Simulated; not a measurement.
# wB97M-V/STO-3G run of S2F2 (Difluorodisulfane)

What is the electronic atomisation energy of S2F2 (Difluorodisulfane) at wB97M-V/STO-3G? 

The results are computed with an electronic-structure code.

40 further runs of the same task are left out: 7 that didn't finish, 33 set aside as unsound or not needed.

**1. The system as given**

S2F2 has 4 atoms, charge 0, and is taken as a singlet. SMILES: `FSSF`. The shape is that of a PBE0-D4/def2-TZVP optimisation.

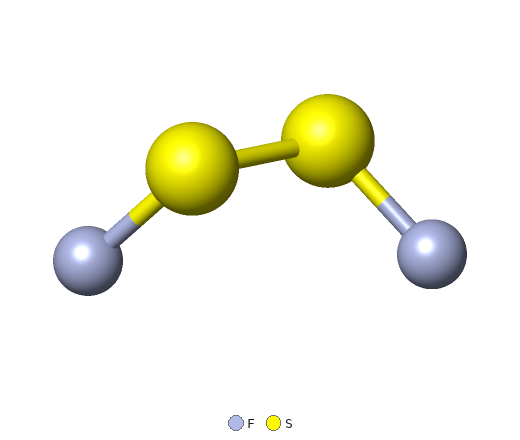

The structure, seen from a chosen angle (fluorine light blue, sulfur yellow).

**2. The energy at wB97M-V/STO-3G**

Input file run.yaml:

```yaml
crystal:
  periodic: [false, false, false]
  atoms:
    - {symbol: F, position_ang: [-1.783750, -0.199930, -0.621590]}
    - {symbol: S, position_ang: [-0.467670, 0.764150, -0.632370]}
    - {symbol: S, position_ang: [1.044990, -0.276390, -0.184720]}
    - {symbol: F, position_ang: [1.206410, -0.287820, 1.438680]}
basis:
  gaussian: {orbitals: STO-3G}
magnetization: {spin_polarized: false, initial_magnetization: 0}
accuracy: high
hamiltonian: {xc: {name: wB97M-V}}
```

Command:

```bash
dft run run.yaml --threads 1 --pin off --max-ram 3480MiB --events-out events.jsonl --progress --plain --runs-dir runs
```

The log of the run:

```text
Warning: RAYON_NUM_THREADS=1 ignored (pool sized by the plan → 1); use --threads N
Functional definition: wB97M-V
  name "wB97M-V"
  parameter omega = 0.3/bohr
  parameter cx = 0.15
  parameter cx01 = 1.007
  parameter cx10 = 0.259
  parameter css00 = 0.443
  parameter css04 = -1.437
  parameter css10 = -4.535
  parameter css20 = -3.390
  parameter css43 = 4.278
  parameter cos00 = 1.000
  parameter cos10 = 1.358
  parameter cos20 = 2.924
  parameter cos21 = -8.812
  parameter cos60 = -1.390
  parameter cos61 = 9.142
  parameter b = 6.0
  parameter c = 0.01
  gx(w, u) = 1 - cx + cx01*u + cx10*w
  gss(w, u) = css00 + css04*u^4 + css10*w + css20*w^2 + css43*w^4*u^3
  gos(w, u) = cos00 + cos10*w + (cos20 + cos21*u)*w^2 + (cos60 + cos61*u)*w^6
  exchange = spin_sum(e_x_unif_sr(omega)*gx(b97_w, b97_u_x)) + cx*exact_x_sr(omega) + exact_x_lr(omega)
  correlation = spin_sum(e_c_pw_mod_same_spin*gss(b97_w, b97_u_same))
      + integral(e_c_pw_mod_opposite_spin*gos(b97_w_opposite, b97_u_opposite)) + vv10(b, c)
522 factors; integrals over basis functions are off by at most 2.6e-8 eV
160 factors; integrals over basis functions are off by at most 7.5e-10 eV
mean field evaluation 1: about -26783.2726 eV, gradient 2.0e1 eV
mean field evaluation 2: about -26784.6316 eV, gradient 1.3e1 eV
mean field evaluation 4: about -26785.2815 eV, gradient 1.6e-1 eV
mean field evaluation 8: about -26785.2937 eV, gradient 1.9e-3 eV
mean field evaluation 16: about -26785.2937 eV, gradient 2.0e-7 eV
mean field -26785.29368115 eV, -984.3413870580 hartree, gradient 3.7e-8 eV, S^2 0.000000; 0 other end points of the search recorded, 0 dependent functions left out
reference -26785.29368255 eV, -984.3413871097 hartree; 25, 25 occupied and 3, 3 virtual orbitals, 522 factors
Total energy: -26785.29368255 eV, -984.3413871097 hartree
```

Wall time 22 s (1 thread of Arm Neoverse V2, shared host); peak memory 0.31 GiB.

**3. The F atom**

Input file in.yaml:

```yaml
basis:
  gaussian:
    orbitals: STO-3G
crystal:
  periodic: [false, false, false]
  atoms:
    - symbol: F
      position_ang: [0.000000, 0.000000, 0.000000]
magnetization:
  spin_polarized: true
  initial_magnetization: 1
hamiltonian:
  xc: {name: wB97M-V}
accuracy: high
```

Run the same way, it converges to -98.28239 Eh (log not shown).

**4. The S atom, same level**

Input file job.yaml:

```yaml
crystal:
  periodic: [false, false, false]
  atoms:
    - {symbol: S, position_ang: [0.000000, 0.000000, 0.000000]}
basis:
  gaussian:
    orbitals: STO-3G
magnetization:
  spin_polarized: true
  initial_magnetization: 2
hamiltonian:
  xc: {name: wB97M-V}
accuracy: high
```

Run the same way, it converges to -393.70975 Eh (log not shown).

**5. Summary of results**

Level: wB97M-V/STO-3G.

| quantity | value |
| --- | --- |
| molecule: total energy | -984.34139 Eh |
| F atom: total energy | -98.28239 Eh |
| F atom: ⟨S²⟩ | 0.750 |
| S atom: total energy | -393.70975 Eh |
| S atom: ⟨S²⟩ | 2.000 |
| electronic atomisation energy | 9.717 eV |

**Reading.** Taking the molecule apart into free atoms costs 9.72 eV (938 kJ/mol), before zero-point energy and without spin-orbit coupling. In a minimal basis such a difference can be off by several eV, whatever the method.
